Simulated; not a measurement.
# TaC/WSe₂/TaC, plane by plane

A film of WSe₂ between TaC on both sides, with empty space beyond the electrodes. The atoms were relaxed with PBE with D3(BJ) dispersion.

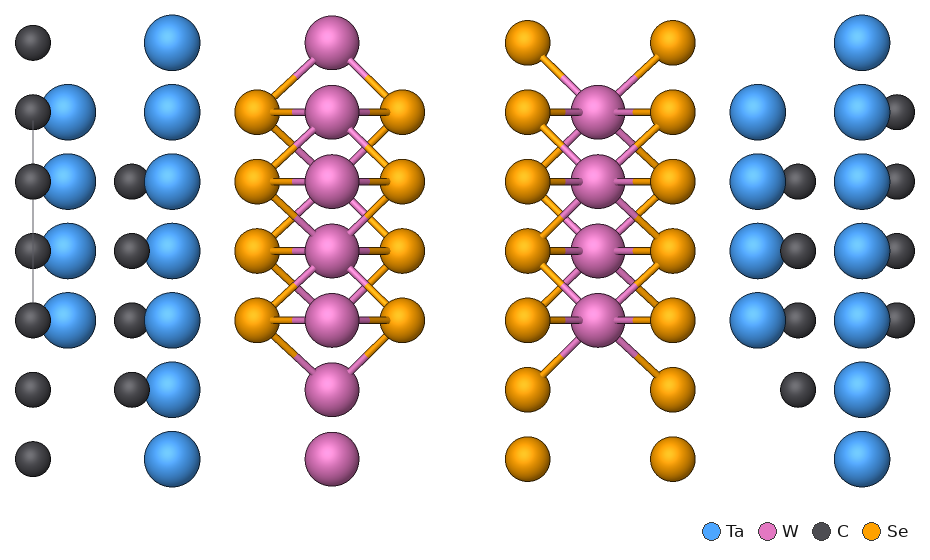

Left to right the picture shows four planes of TaC, six planes that each hold W or Se, and four planes of TaC. From its first to its last plane the WSe₂ film measures 9.88 Å. On both sides the electrode's nearest plane stands 2.02 Å away. To share one net in the plane, the materials are stretched (+) or compressed (−) along the interface: TaC by +4.2 %.

| plane | atoms | distance to the next (Å) |
| --- | --- | --- |
| 1 | 1 C | 0.83 |
| 2 | 1 Ta | 1.52 |
| 3 | 1 C | 0.96 |
| 4 | 1 Ta | 2.02 |
| 5 | 1 Se | 1.78 |
| 6 | 1 W | 1.67 |
| 7 | 1 Se | 2.98 |
| 8 | 1 Se | 1.67 |
| 9 | 1 W | 1.78 |
| 10 | 1 Se | 2.02 |
| 11 | 1 Ta | 0.96 |
| 12 | 1 C | 1.52 |
| 13 | 1 Ta | 0.83 |
| 14 | 1 C |  |

Cost of the run (relaxation of atoms, PBE+D3(BJ), Ta2WC2Se2, 14 atoms, k-mesh 8×8×1, cutoff 420 eV): 55 s of wall time on 4 threads of Intel Xeon Platinum 8375C at 2.90GHz (Ice Lake), shared host.
